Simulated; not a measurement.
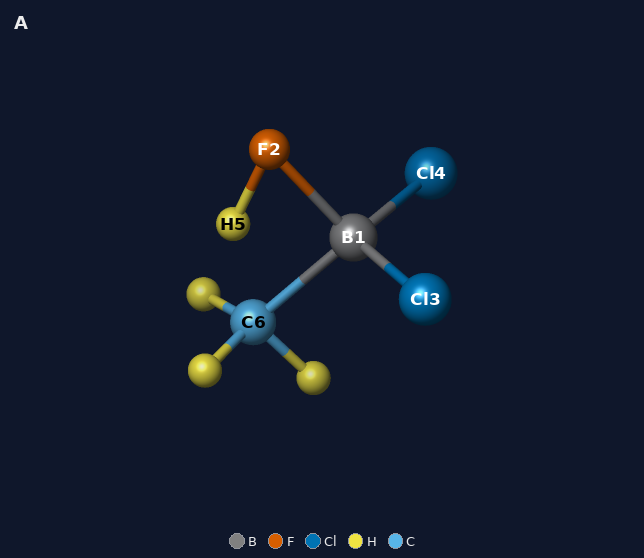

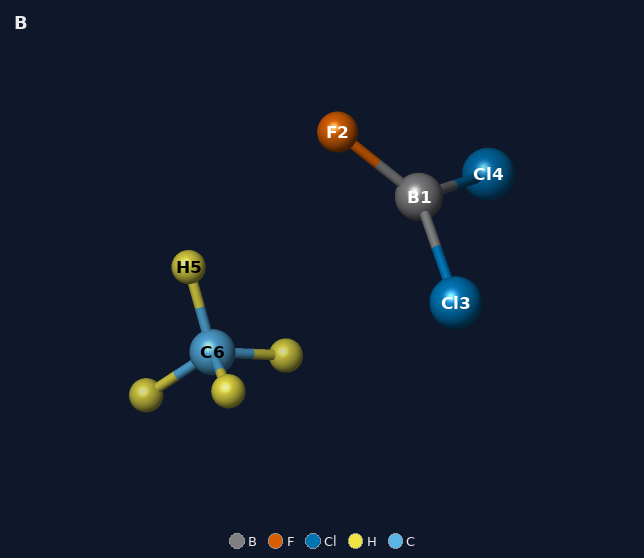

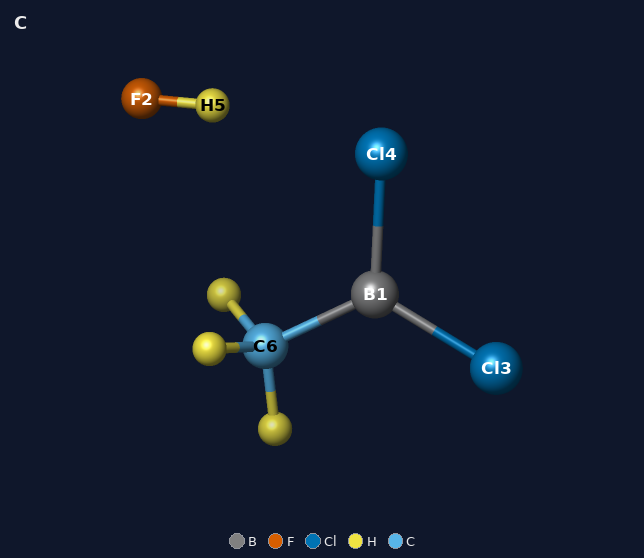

Three stationary points along one reaction path, in mixed order. Sticks follow a distance rule, so a partial bond may show as a full stick or not at all. Charge 0, singlet. Geometries: PBE0-D4/def2-TZVP; all other levels are single points on them, and energies count from the start as drawn. Program: an electronic-structure code. In CBS estimates cores are frozen, and CCSD(T) − MP2 is taken in the smaller basis.

> Which panel shows the transition state?

A.

> Which bonds form and which break from B to C?

Formed: B1–C6, F2–H5; broken: B1–F2, H5–C6. At the saddle point B1···C6 is 1.72 Å, F2···H5 is 1.15 Å, B1···F2 is 1.60 Å, H5···C6 is 1.40 Å.

Give the electronic barrier and the reaction energy from B to C in kcal/mol (no zero-point energy) with CCSD(T)/CBS (MP2 limit from def2-TZVPP and def2-QZVPP plus CCSD(T) − MP2).

| level | barrier | reaction energy |
| --- | --- | --- |
| CCSD(T)/CBS (MP2 limit from def2-TZVPP and def2-QZVPP plus CCSD(T) − MP2) | 59.9 | +26.5 |
